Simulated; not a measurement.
# A GaN/AlN heterostructure: alignment and tunnelling, part 3 of 6

Wanted: offsets, T(E) and decay with thickness for GaN/AlN. The lead is GaN zinc blende(111) and the layer set into it AlN zinc blende(111), on a common net of side 3.164 Å (-1.7 % and +1.7 % against typed lattice constants near PBE's). Layer spacings come from each crystal relaxed along the normal on that net, and the joins take bond lengths estimated from both crystals. The first steps treat the bulk crystals alone. r2SCAN has lattice constants of its own, so the true strain differs. A measured valence offset exists (0.60 eV, GaN higher) and is compared at the end.

r2SCAN DFT, plane waves, PAW files (the session's first sound run).

So far. Step 3 (Band edges, strain -0.0166, crystal GaN zinc …): The searched edges give 2.20 eV, as on the mesh. Step 5 (Band edges, strain 0.0169, crystal AlN zinc blende(111)): The searched edges give 3.73 eV, as on the mesh.

**6. Transmission through the layer, stack GaN 14 / AlN 2, barrier thickness 2.52 Å**

This step: r2SCAN DFT, plane waves, PAW files; ballistic transmission by layer matching, the first crystal as both leads.

System of this step: GaN (14) / AlN (2). The cell holds 16 atoms: 8 N, 7 Ga and 1 Al. Its edges and angles: a = 3.164 Å, b = 3.164 Å, c = 20.802 Å, α = 85.6°, β = 94.4°, γ = 120.0°. Regions: 0: GaN, 14 atoms (7 N and 7 Ga); 1: AlN, 2 atoms (1 N and 1 Al). The structure's axis is c.

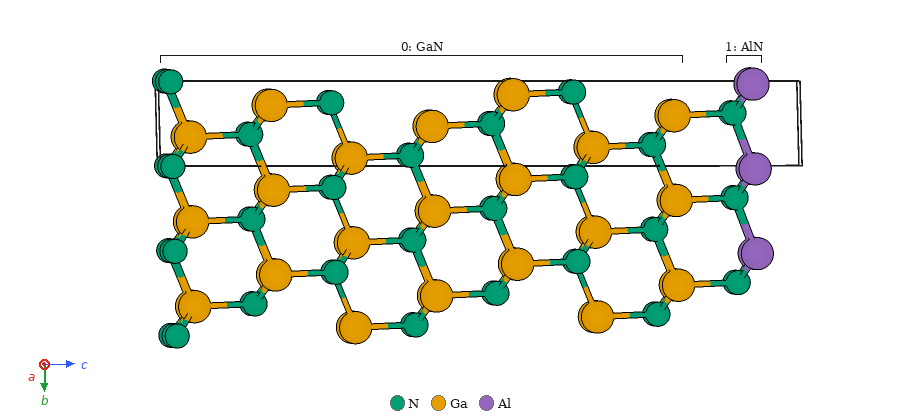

The cell of this step (nitrogen teal, gallium orange, aluminium purple). Bonds to atoms that aren't drawn are left out. 2×3×1 cells are drawn. Some periodic images of atoms are drawn too.

The layer is set into the first crystal, whose middle serves as both leads. T(E) is solved over a window about the lead's gap, at the wavevectors (0, 0).

The input, input.yaml:

```yaml
crystal:
  lattice:
    - [3.164, 0.0, 0.0]
    - [-1.582, 2.7401043776, 0.0]
    - [-1.582, 0.9133681259, 20.7216779213]
  atoms:
    - { symbol: "N", position: [0.0, 0.0, 0.0] }
    - { symbol: Ga, position: [0.3438909534, 0.6561090466, 0.0316728603] }
    - { symbol: "N", position: [0.3752003413, 0.6247996587, 0.125601024] }
    - { symbol: Ga, position: [0.7190912948, 0.2809087052, 0.1572738843] }
    - { symbol: "N", position: [0.7504006827, 0.2495993173, 0.251202048] }
    - { symbol: Ga, position: [0.0942916361, -0.0942916361, 0.2828749083] }
    - { symbol: "N", position: [0.125601024, -0.125601024, 0.376803072] }
    - { symbol: Ga, position: [0.4694919774, 0.5305080226, 0.4084759323] }
    - { symbol: "N", position: [0.5008013653, 0.4991986347, 0.502404096] }
    - { symbol: Ga, position: [0.8446923188, 0.1553076812, 0.5340769563] }
    - { symbol: "N", position: [0.8760017067, 0.1239982933, 0.62800512] }
    - { symbol: Ga, position: [0.2198926601, -0.2198926601, 0.6596779803] }
    - { symbol: "N", position: [0.251202048, -0.251202048, 0.753606144] }
    - { symbol: Ga, position: [0.5950930014, 0.4049069986, 0.7852790043] }
    - { symbol: "N", position: [0.626081663, 0.373918337, 0.8782449889] }
    - { symbol: Al, position: [0.9691722006, 0.0308277994, 0.9075166017] }
kpoints:
  mp_grid: { grid: [12, 12, 1] }
scf:
  occupations: { method: fixed }
  max_iter: 120
hamiltonian:
  xc: r2scan
output:
  eigenvalues: true
  transmission:
    leads: [[6, 8]]
    kpoints: [[0.0, 0.0]]
    e_range: [-1.5, 4.2]
    de: 0.07
  write_potential: true
  write_density: true
  volumetric_format: npy
```

Run with:

```
$ dft run input.yaml --threads 4 --pin off --max-ram 16384MiB --backend cpu --events-out ev --progress --plain --runs-dir out
```

Numbers of over 12 decimals in the logs are rounded to 6 here.

Output:

```text
Warning: crystal.symmetry: narrowed to the stabiliser of the k-point mesh — unitary ops 6 → 2; excluded 4 operations that carry a point of the 12×12×1 mesh (shift [0, 0, 0]) off the mesh (the run samples exactly the mesh kpoints.mp_grid names, as under crystal.symmetry.detect: false, and its converged state has the mesh's symmetry, not the crystal's; ε∞, the Born charges and the force constants of a linear response (`dielectric:` by the response, `phonons.method: dfpt`) are averaged over those of the crystal's operations that the state keeps within a tolerance, where `mesh_tensors`, `unaveraged_element` or `gamma_mean_max_change_ev_ang2` stands beside them; [rest of the remark cut]
[...]
Crystal: 16 atoms, lattice volume = 179.651 Å³
Basis set: ecut = 500 eV, 4533 PW (Γ), exchange–correlation on 96×96×640 points (64 copies of the dense FFT grid, shifted against one another)
Bands: 83, of which v1, the nominal top of the filled ones, is band 67 counted from 1 (66 counted from 0)
Symmetry: 2 space group operations
k-points: 43 of 144 (time reversal used)
[...]
SCF iter   1: F=—  HF=-30162.701934 eV  |F-HF|=—  |Δ(HF+E_count)|=         —  Δρ=1.19e-2  dr2=1.14e-1  dr2_τ=8.25e-1  ethr=1.77e-3  ⟨swp⟩=4.5  Hψ=11545  notcnv=0  defer=566
[...]
SCF iter   9: F=-30162.991558 eV  HF=-30162.991558 eV  |F-HF|=5.60e-9  |Δ(HF+E_count)|=   2.06e-8  Δρ=2.20e-6  dr2=8.46e-9  dr2_τ=1.47e-10  ethr=7.46e-11  ⟨swp⟩=3.0  Hψ=7834  notcnv=0
SCF 1 converged in 9 iterations: F = -30162.991558 eV  dr2 = 8.46e-9
[...]
transmission: 4 of 29 steps passed
transmission: 12 of 29 steps passed
[...]
transmission: 29 of 29 steps passed
SCF converged after 9 iterations
Free energy (F): -30162.991558 eV
[...]
Internal energy: -30162.991558 eV  (E = F + TS)
E sigma→0 (E₀):  -30162.991558 eV
Fermi energy:    9.305008 eV
[...]
--- Band table (eV; the first three rows and the last of 43) ---
  k-point 0: bands = [... 63 lower, 9.1703, 9.1978, 9.3050, 9.3050, 11.6569, 12.7138, 12.8735, 14.0212, ... 12 higher]
  k-point 1: bands = [... 63 lower, 8.9104, 9.1190, 9.1364, 9.2331, 12.2309, 13.0522, 13.2456, 14.3442, ... 12 higher]
  k-point 2: bands = [... 63 lower, 8.7254, 8.8771, 8.9333, 9.0528, 13.2134, 13.6760, 13.9673, 14.8452, ... 12 higher]
  k-point 42: bands = [... 63 lower, 7.9022, 8.0096, 8.2346, 8.2749, 12.9464, 13.6896, 13.8485, 14.6843, ... 12 higher]
--- Transmission ---
  basis      : 85 plane waves across, 29 finite elements along
  points     : 1, as listed
  energies   : 82 from -1.500000 to 4.170000 eV about the Fermi level, 0.070000 eV apart; the leads are filled to 1.175939 eV, and channels, transmission and decay are at 1.160000 eV
  crystal 0  : N1Ga1, at the sites [6, 8], period 2.6027 Å, over 18.22 Å; its Hamiltonian steps by up to 11.3 meV
    offset         : up to 0.0000 Å between an atom of the period and one for which it stands
    channels       : 0.000000e0 a spin
    conductance    : none, the energies end too early or step too widely for 300 K: set another output.transmission.e_range or a lower de, or, where they end at an eighth of basis.ecutwfc, a higher one
    slowest decay  : 0.1519 /Å at (0.0000, 0.0000)
  junction   : crystal 0 to crystal 0, 9.11 to 27.23 Å
    transmission   : 0.000000e0 a spin
[...]
```

Wall time 35 s (4 threads of Arm Neoverse V2, shared host); peak memory 1.3 GiB.

A gap read on the k-mesh alone can miss the band edges.

Numbers from this step:

```yaml
free_energy: -30162.9916 eV
fermi_energy: 9.305 eV
gap_on_the_k_mesh: 2.352 eV
potential_step_in_the_lower_lead: 11.3 meV
slowest_decay_in_the_lead_at_its_filling_level: 0.1519 Å⁻¹
```

One spin. Table of transmission, mean over the listed wavevectors by energy, zero at the highest filled level on the SCF mesh:

```
energy (eV)  transmission, mean over the listed wavevectors
     -1.500                                           0.849
     -1.010                                           0.845
     -0.660                                            1.10
     -0.520                                            1.08
     -0.030                                           0.293
      0.530                                               0
      1.020                                               0
      1.510                                               0
      2.000                                               0
      2.490                                           0.693
      2.980                                           0.845
      3.470                                           0.894
      4.030                                           0.915
```

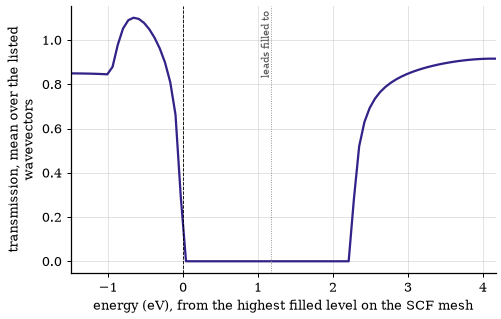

Transmission, mean over the listed wavevectors against energy.

Lower lead, k parallel (0, 0); values up to 1.5 1/Å, a degenerate pair printed once or twice; energies at which all values exceed this have no row. The Im kz of the slowest decaying states by energy, zero at the highest filled level on the SCF mesh:

```
energy (eV)  decay 1 (Å⁻¹)  decay 2 (Å⁻¹)  decay 3 (Å⁻¹)  decay 4 (Å⁻¹)
      -1.01          0.187          0.187              -              -
      -0.03              -              -              -              -
       1.02          0.151          0.591           1.47           1.49
       2.00         0.0978          0.728           1.36           1.43
       2.98          0.790           1.22           1.36              -
       4.03          0.814           1.02           1.29              -
```

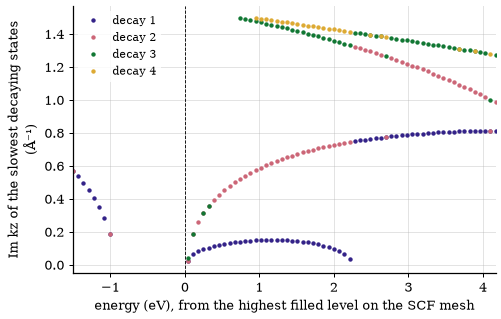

Im kz of the slowest decaying states, plotted against energy.

Lower lead, k parallel (0, 0). Re kz of states that move upwards against energy, zero at the highest filled level on the SCF mesh:

```
energy (eV)  channel 1 (Å⁻¹)  channel 2 (Å⁻¹)  channel 3 (Å⁻¹)
    -1.5000           -0.295                -                -
    -1.2200           -0.257                -                -
    -1.0100           -0.228                -                -
    -0.7300           -0.801           -0.801           -0.186
    -0.5200           -0.623           -0.623           -0.152
    -0.2400           -0.404           -0.404          -0.0971
    -0.0300           -0.190           -0.190          -0.0269
     0.2500                -                -                -
     0.5300                -                -                -
     0.7400                -                -                -
     1.0200                -                -                -
     1.2300                -                -                -
     1.5100                -                -                -
     1.7200                -                -                -
     2.0000                -                -                -
     2.2800           0.0407                -                -
     2.4900            0.112                -                -
     2.7700            0.176                -                -
     2.9800            0.218                -                -
     3.2600            0.273                -                -
     3.4700            0.314                -                -
     3.7500            0.371                -                -
     4.0300            0.430                -                -
```

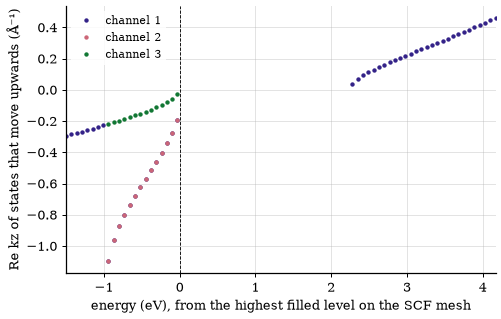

Re kz of states that move upwards, plotted against energy.

At the listed wavevectors the lead's channels close after -0.03 eV and open again at +2.28 eV (grid energies). At +2.48 eV, 0.2 eV over the upper of these grid energies, the mean transmission is 0.68, and at -0.23 eV it is 0.89. In the worse lead the potential repeats within 11 meV, which the program lets pass.

**7. T(E) of the stack, stack GaN 14 / AlN 4, barrier thickness 5.03 Å**

System of this step: GaN (14) / AlN (4). The cell holds 18 atoms: 9 N, 7 Ga and 2 Al. Cell: a = 3.164 Å, b = 3.164 Å, c = 23.225 Å, α = 90.0°, β = 90.0°, γ = 120.0°. Regions: 0: GaN, 14 atoms (7 N and 7 Ga); 1: AlN, 4 atoms (2 N and 2 Al). The structure's axis is c.

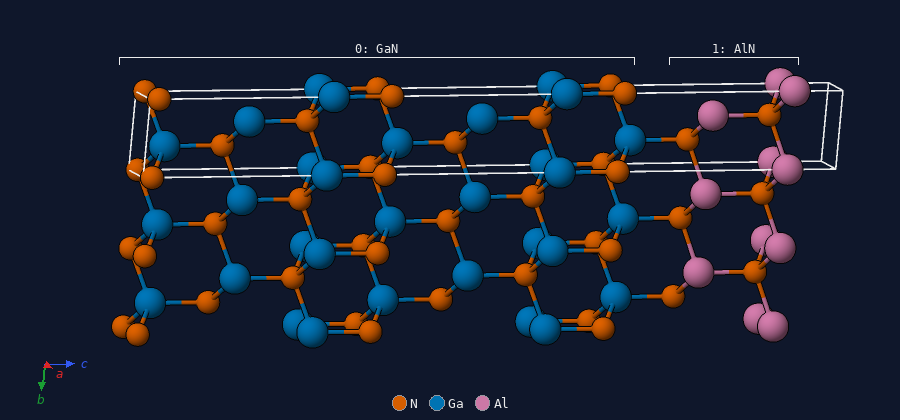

The cell of this step (nitrogen orange, gallium blue, aluminium pink). Bonds to atoms that aren't drawn are left out. 1×3×1 cells are drawn. Some periodic images of atoms are drawn too.

A thicker layer on the same net, with the same lead.

The input, input.yaml:

```yaml
crystal:
  lattice:
    - [3.164, 0.0, 0.0]
    - [-1.582, 2.7401043776, 0.0]
    - [0.0, 0.0, 23.2247080813]
  atoms:
    - { symbol: "N", position: [0.0, 0.0, 0.0] }
    - { symbol: Ga, position: [0.3333333333, 0.6666666667, 0.0282593351] }
    - { symbol: "N", position: [0.3333333333, 0.6666666667, 0.1120644426] }
    - { symbol: Ga, position: [0.6666666667, 0.3333333333, 0.1403237777] }
    - { symbol: "N", position: [0.6666666667, 0.3333333333, 0.2241288852] }
    - { symbol: Ga, position: [0.0, 0.0, 0.2523882204] }
    - { symbol: "N", position: [0.0, 0.0, 0.3361933278] }
    - { symbol: Ga, position: [0.3333333333, 0.6666666667, 0.364452663] }
    - { symbol: "N", position: [0.3333333333, 0.6666666667, 0.4482577704] }
    - { symbol: Ga, position: [0.6666666667, 0.3333333333, 0.4765171056] }
    - { symbol: "N", position: [0.6666666667, 0.3333333333, 0.560322213] }
    - { symbol: Ga, position: [0.0, 0.0, 0.5885815482] }
    - { symbol: "N", position: [0.0, 0.0, 0.6723866557] }
    - { symbol: Ga, position: [0.3333333333, 0.6666666667, 0.7006459908] }
    - { symbol: "N", position: [0.3333333333, 0.6666666667, 0.7835926175] }
    - { symbol: Al, position: [0.6666666667, 0.3333333333, 0.8097094983] }
    - { symbol: "N", position: [0.6666666667, 0.3333333333, 0.8913670684] }
    - { symbol: Al, position: [0.0, 0.0, 0.9174839492] }
kpoints:
  mp_grid: { grid: [12, 12, 1] }
scf:
  occupations: { method: fixed }
  max_iter: 120
hamiltonian:
  xc: r2scan
output:
  eigenvalues: true
  transmission:
    leads: [[6, 8]]
    kpoints: [[0.0, 0.0]]
    e_range: [-1.5, 4.2]
    de: 0.07
  write_potential: true
  write_density: true
  volumetric_format: npy
  elf: true
```

Output:

```text
[...]
Crystal: 18 atoms, lattice volume = 201.351 Å³
Basis set: ecut = 500 eV, 5041 PW (Γ), exchange–correlation on 96×96×720 points (64 copies of the dense FFT grid, shifted against one another)
Bands: 89, of which v1, the nominal top of the filled ones, is band 71 counted from 1 (70 counted from 0)
Symmetry: 6 space group operations
[...]
k-points: 19 of 144 (time reversal used)
[...]
SCF iter   1: F=—  HF=-31091.039247 eV  |F-HF|=—  |Δ(HF+E_count)|=         —  Δρ=1.14e-2  dr2=1.40e-1  dr2_τ=9.64e-1  ethr=1.77e-3  ⟨swp⟩=4.5  Hψ=5842  notcnv=0  defer=289
[...]
SCF iter   8: F=-31091.391762 eV  HF=-31091.391762 eV  |F-HF|=3.99e-8  |Δ(HF+E_count)|=   6.07e-8  Δρ=5.89e-6  dr2=7.00e-8  dr2_τ=3.95e-9  ethr=7.04e-11  ⟨swp⟩=15.5  Hψ=7943  notcnv=0
SCF 1 converged in 8 iterations: F = -31091.391762 eV  dr2 = 7.00e-8
[...]
transmission: 4 of 32 steps passed
transmission: 12 of 32 steps passed
[...]
transmission: 32 of 32 steps passed
SCF converged after 8 iterations
Free energy (F): -31091.391762 eV
[...]
Internal energy: -31091.391762 eV  (E = F + TS)
E sigma→0 (E₀):  -31091.391762 eV
Fermi energy:    9.099339 eV
[...]
--- Band table (eV; the first three rows and the last of 19) ---
  k-point 0: bands = [... 67 lower, 8.9689, 8.9689, 9.0993, 9.0993, 11.5093, 12.3625, 12.6434, 13.6497, ... 14 higher]
  k-point 1: bands = [... 67 lower, 8.7107, 8.8957, 8.8977, 9.0325, 12.0633, 12.7350, 13.0136, 13.9691, ... 14 higher]
  k-point 2: bands = [... 67 lower, 8.4882, 8.6823, 8.7167, 8.8431, 13.0142, 13.4353, 13.7470, 14.4635, ... 14 higher]
  k-point 18: bands = [... 67 lower, 6.7986, 7.1566, 7.1574, 7.1762, 14.9257, 15.0906, 15.2694, 15.5987, ... 14 higher]
--- Transmission ---
  basis      : 85 plane waves across, 32 finite elements along
  points     : 1, as listed
[...]
channels       : 0.000000e0 a spin
[...]
slowest decay  : 0.1516 /Å at (0.0000, 0.0000)
  junction   : crystal 0 to crystal 0, 9.11 to 29.73 Å
    transmission   : 0.000000e0 a spin
[...]
```

Run time: 18 s. Hardware: 4 threads; peak memory 1.2 GiB; 70 s of CPU time.

Numbers from this step:

| Property | Result |
| --- | --- |
| free energy | -31091.3918 eV |
| Fermi energy | 9.099 eV |
| gap on the k-mesh | 2.410 eV |
| potential step in the lower lead | 21.9 meV |

One spin. Table of transmission, mean over the listed wavevectors by energy, zero at the highest filled level on the SCF mesh:

```
energy (eV)  transmission, mean over the listed wavevectors
     -1.500                                           0.675
     -1.010                                           0.608
     -0.520                                           0.521
     -0.030                                          0.0612
      0.530                                               0
      1.020                                               0
      1.510                                               0
      2.000                                               0
      2.490                                           0.283
      2.980                                           0.511
      3.470                                           0.654
      4.030                                           0.754
```

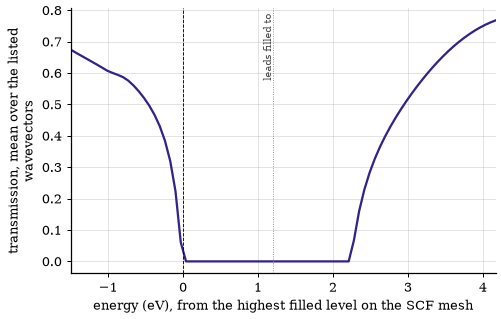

Transmission, mean over the listed wavevectors against energy.

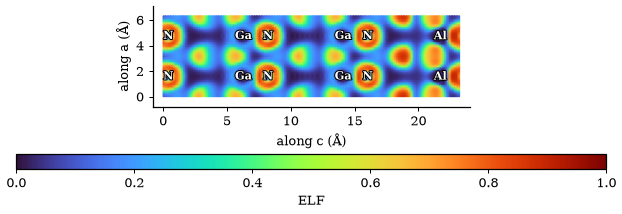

ELF in the ca plane at fractional y = 0.000, with atoms of N and Ga and Al within 0.2 Å of it. It is the smooth field of the valence electrons, not physical close to the nuclei. The map starts off the cell's origin, so that atoms lie inside it.

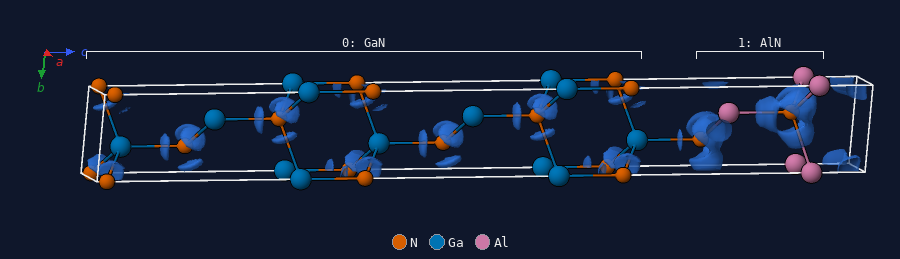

Surface of ELF = 0.82. Bonds to atoms that aren't drawn are left out.

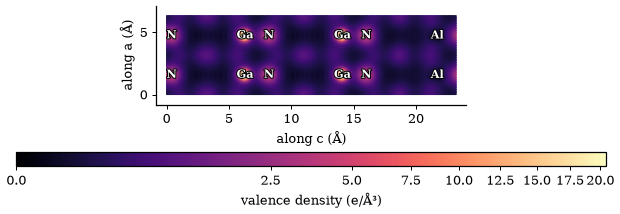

Valence density in the ca plane at fractional y = 0.000, with atoms of N and Ga and Al within 0.2 Å of it. It is the smooth field of the valence electrons, not physical close to the nuclei. The map starts off the cell's origin, so that atoms lie inside it. The colour scale is stretched toward low values.

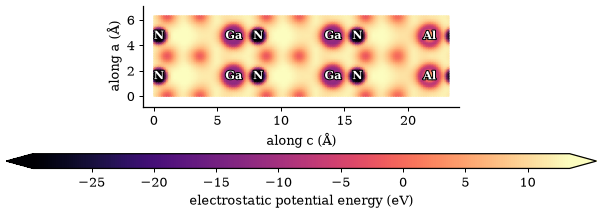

Electrostatic potential energy in the ca plane at fractional y = 0.000, with atoms of N and Ga and Al within 0.2 Å of it. With pseudopotentials it is smooth inside the atoms' cores, unlike the true potential. The map starts off the cell's origin, so that atoms lie inside it.

At the listed wavevectors the lead's channels close after -0.03 eV and open again at +2.28 eV (grid energies). At +2.48 eV, 0.2 eV over the upper of these grid energies, the mean transmission is 0.28, and at -0.23 eV it is 0.37. In the worse lead the potential repeats within 22 meV, which the program lets pass.

**8. Transmission through the layer, stack GaN 14 / AlN 6, barrier thickness 7.53 Å**

System of this step: GaN (14) / AlN (6). The cell holds 20 atoms: 10 N, 7 Ga and 3 Al. Cell: a = 3.164 Å, b = 3.164 Å, c = 25.793 Å, α = 93.5°, β = 86.5°, γ = 120.0°. Regions: 0: GaN, 14 atoms (7 N and 7 Ga); 1: AlN, 6 atoms (3 N and 3 Al). The structure's axis is c.

A thicker layer on the same net, with the same lead.

The input, input.yaml:

```yaml
crystal:
  lattice:
    - [3.164, 0.0, 0.0]
    - [-1.582, 2.7401043776, 0.0]
    - [1.582, -0.9133681259, 25.7277382413]
  atoms:
    - { symbol: "N", position: [0.0, 0.0, 0.0] }
    - { symbol: Ga, position: [0.3248299973, 0.6751700027, 0.025510008] }
    - { symbol: "N", position: [0.2996127378, 0.7003872622, 0.1011617866] }
    - { symbol: Ga, position: [0.6244427351, 0.3755572649, 0.1266717946] }
    - { symbol: "N", position: [0.5992254756, 0.4007745244, 0.2023235732] }
    - { symbol: Ga, position: [-0.0759445271, 0.0759445271, 0.2278335813] }
    - { symbol: "N", position: [-0.1011617866, 0.1011617866, 0.3034853598] }
    - { symbol: Ga, position: [0.2236682107, 0.7763317893, 0.3289953679] }
    - { symbol: "N", position: [0.1984509512, 0.8015490488, 0.4046471464] }
    - { symbol: Ga, position: [0.5232809485, 0.4767190515, 0.4301571545] }
    - { symbol: "N", position: [0.498063689, 0.501936311, 0.505808933] }
    - { symbol: Ga, position: [-0.1771063137, 0.1771063137, 0.5313189411] }
    - { symbol: "N", position: [-0.2023235732, 0.2023235732, 0.6069707197] }
    - { symbol: Ga, position: [0.1225064241, 0.8774935759, 0.6324807277] }
    - { symbol: "N", position: [0.0975474845, 0.9024525155, 0.7073575464] }
    - { symbol: Al, position: [0.4230221541, 0.5769778459, 0.7309335377] }
    - { symbol: "N", position: [0.3984510963, 0.6015489037, 0.804646711] }
    - { symbol: Al, position: [-0.2760742341, 0.2760742341, 0.8282227023] }
    - { symbol: "N", position: [-0.3006452918, 0.3006452918, 0.9019358755] }
    - { symbol: Al, position: [0.0248293777, 0.9751706223, 0.9255118668] }
kpoints:
  mp_grid: { grid: [12, 12, 1] }
scf:
  occupations: { method: fixed }
  max_iter: 120
hamiltonian:
  xc: r2scan
output:
  eigenvalues: true
  transmission:
    leads: [[6, 8]]
    kpoints: [[0.0, 0.0]]
    e_range: [-1.5, 4.2]
    de: 0.07
  write_potential: true
  write_density: true
  volumetric_format: npy
```

Output:

```text
[...]
Crystal: 20 atoms, lattice volume = 223.052 Å³
Basis set: ecut = 500 eV, 5607 PW (Γ), exchange–correlation on 96×96×768 points (64 copies of the dense FFT grid, shifted against one another)
Bands: 95, of which v1, the nominal top of the filled ones, is band 75 counted from 1 (74 counted from 0)
Symmetry: 2 space group operations
k-points: 43 of 144 (time reversal used)
[...]
k-point 42: bands = [... 71 lower, 7.4879, 7.6817, 7.8195, 7.8838, 12.1950, 13.0054, 13.0597, 14.0916, ... 16 higher]
--- Transmission ---
  basis      : 85 plane waves across, 36 finite elements along
  points     : 1, as listed
[...]
channels       : 0.000000e0 a spin
[...]
slowest decay  : 0.1516 /Å at (0.0000, 0.0000)
  junction   : crystal 0 to crystal 0, 9.11 to 32.23 Å
    transmission   : 0.000000e0 a spin
[...]
[key lines of the parts left out:]
SCF converged after 8 iterations
Free energy (F): -32019.791469 eV
Fermi energy:    8.937098 eV
```

Wall time 45 s (4 threads); peak memory 1.6 GiB.

At the listed wavevectors the lead's channels close after -0.03 eV and open again at +2.28 eV (grid energies). At +2.48 eV, 0.2 eV over the upper of these grid energies, the mean transmission is 0.096, and at -0.23 eV it is 0.15. In the worse lead the potential repeats within 30 meV, which the program flags as too much for a lead, so a field runs through the lead, as a polar stacking gives, or the lead is short.

(Part 3 of 6 ends here.)

[Logs are printed without paths, hosts, clocks, repeated set-up lines and the standing remarks that a program may print on its own settings, such as how far it seeks lower states.]

[Hosts, paths, dates, database ids (printed as entryN), source tags and the programs' standing remarks are cut or masked in the printed files.]
